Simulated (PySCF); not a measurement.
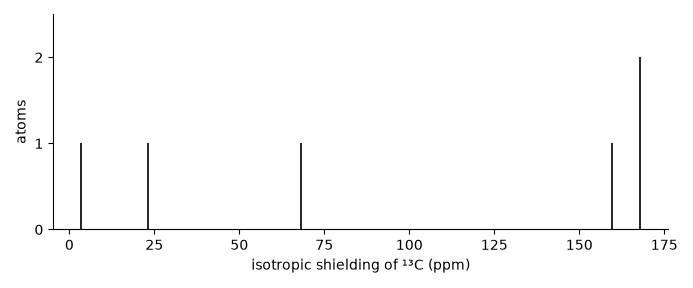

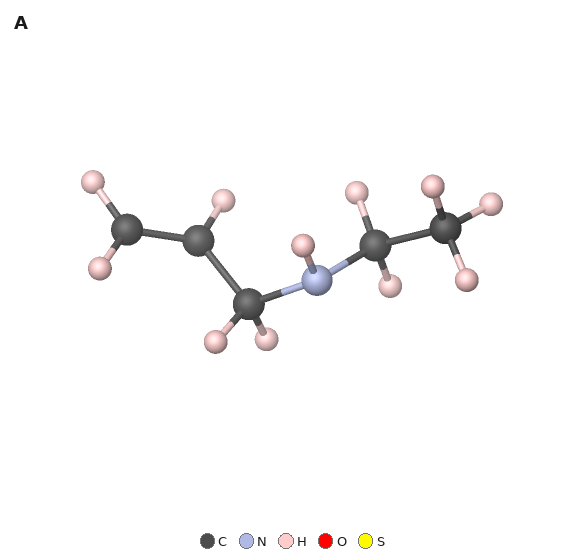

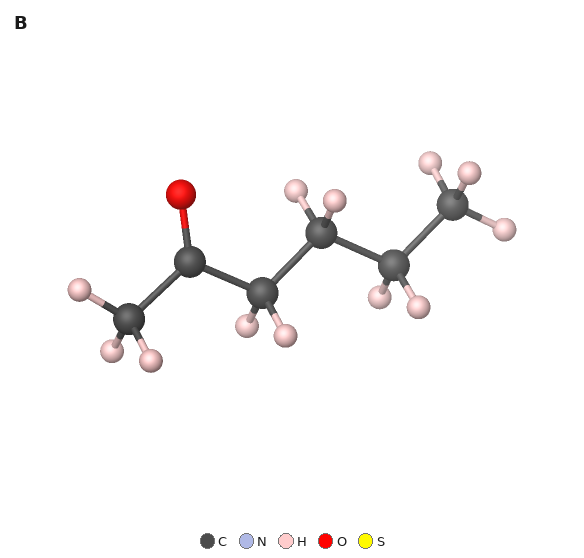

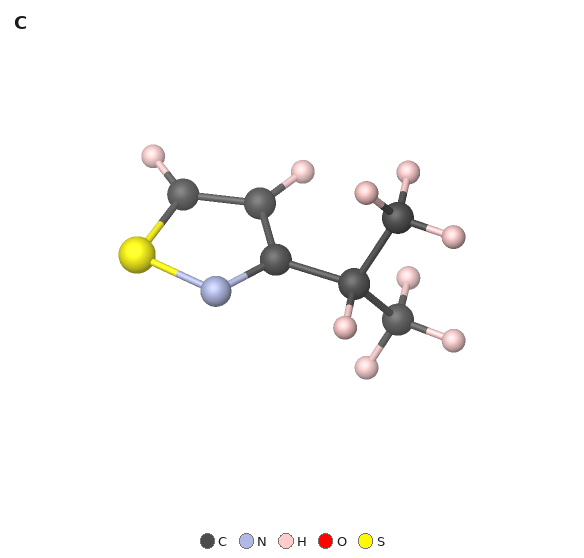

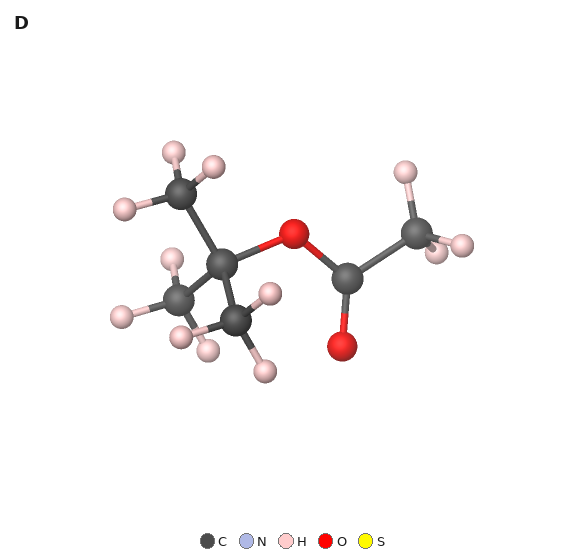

The sticks are computed shieldings of one of the molecules, for one fixed geometry (PBE0-D3(BJ)/def2-SVP) with near-equal lines merged to their mean. Low shielding means a high chemical shift. Method: GIAO HF/pcSseg-1 NMR shielding, non-relativistic, gas phase (PySCF 2.14.0).

Which molecule gives this pattern?

Answer. C, `CC(C)c1ccsn1`. Its 6 C atoms give lines at 3.5, 23.1, 68.1, 159.7, 167.9 (2 atoms) ppm.

Time and hardware: 4 timed runs behind this (HF/pcSseg-1 NMR shielding; inputs of 17 to 20 atoms) needed 6.6 to 24 s of wall time each, on one thread (processor not recorded).
